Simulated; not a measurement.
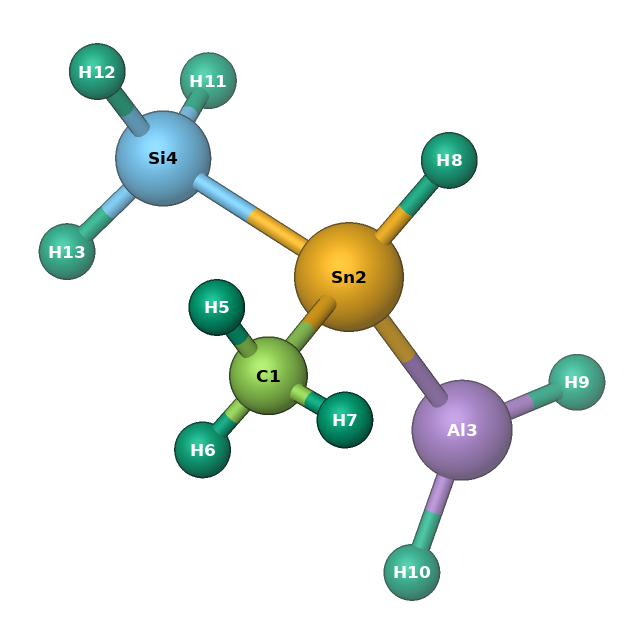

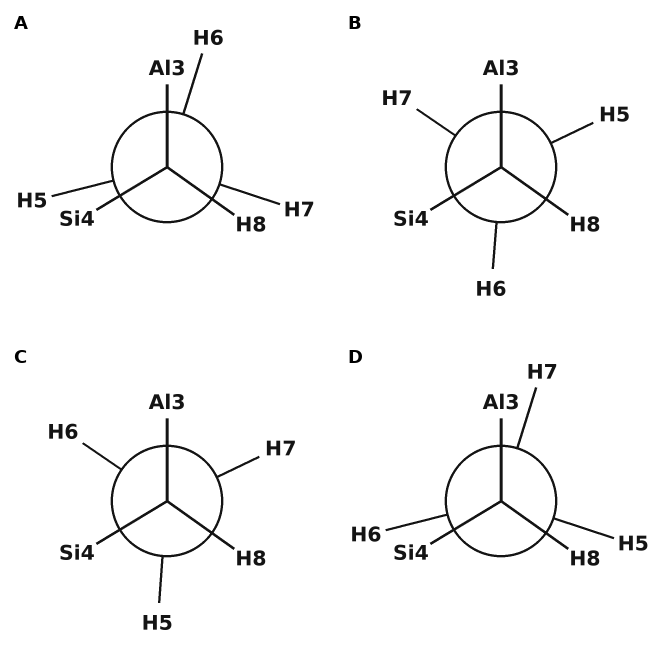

Atoms fade into the background with distance from the viewer. Bonds that would overlap in a projection are set slightly apart. Computed geometry: PBE-D4/def2-SVP optimisation. No frequency run is at hand to confirm it as a minimum.

Which Newman projection shows the view along Sn2–C1, with Sn2 in front?

Answer. C. The torsion angle Si4–Sn2–C1–H5 is −54°, synclinal (gauche).

A run of the calculation behind this (13 atoms in its input) needed 17 s on 4 threads of Intel Xeon Platinum 8488C. The host was shared, so the time is rough. The program was a development build.
